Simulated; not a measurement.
# STM images of Au(321)

Constant-current images of Au(321), simulated with PBE, 12 × 10 k-points in the plane, at a sample bias of −1 V and +1 V. Heights count from the topmost atom.

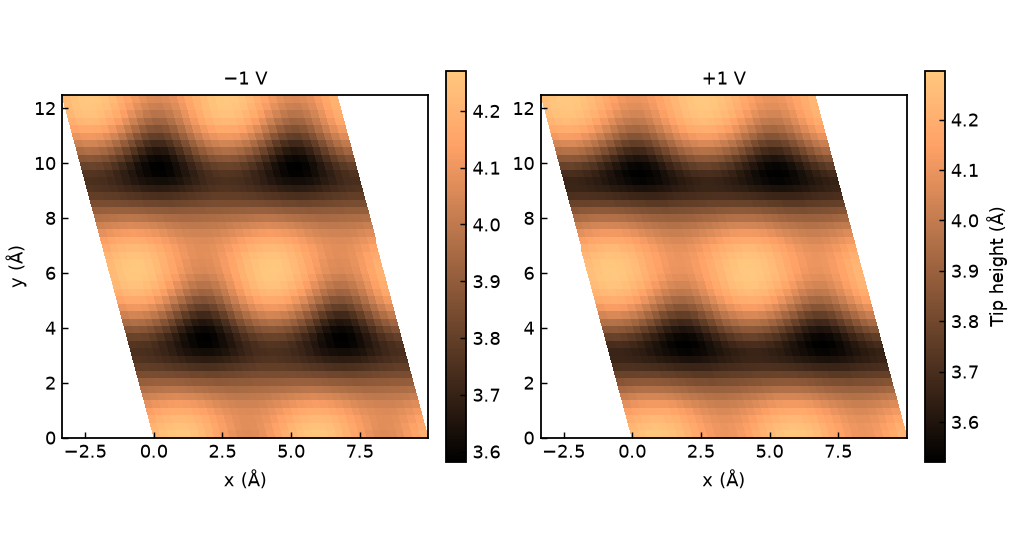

At −1 V, where electrons tunnel out of filled states of the sample, the tip stands highest over an Au atom of the outermost layer, and its height varies by 0.69 Å. At +1 V, where electrons tunnel into empty states of the sample, the tip stands highest over an Au atom of the outermost layer, and its height varies by 0.78 Å. Both polarities show the maximum at the same kind of site. The images rest on the density of states at the tip's centre (Tersoff–Hamann), without a real tip's shape or forces.

Measured cost: 13 min on 4 threads of Arm Neoverse V1, shared host (SCF and DOS, PBE, Au, 17 atoms, k-mesh 12×10×1, cutoff 420 eV).
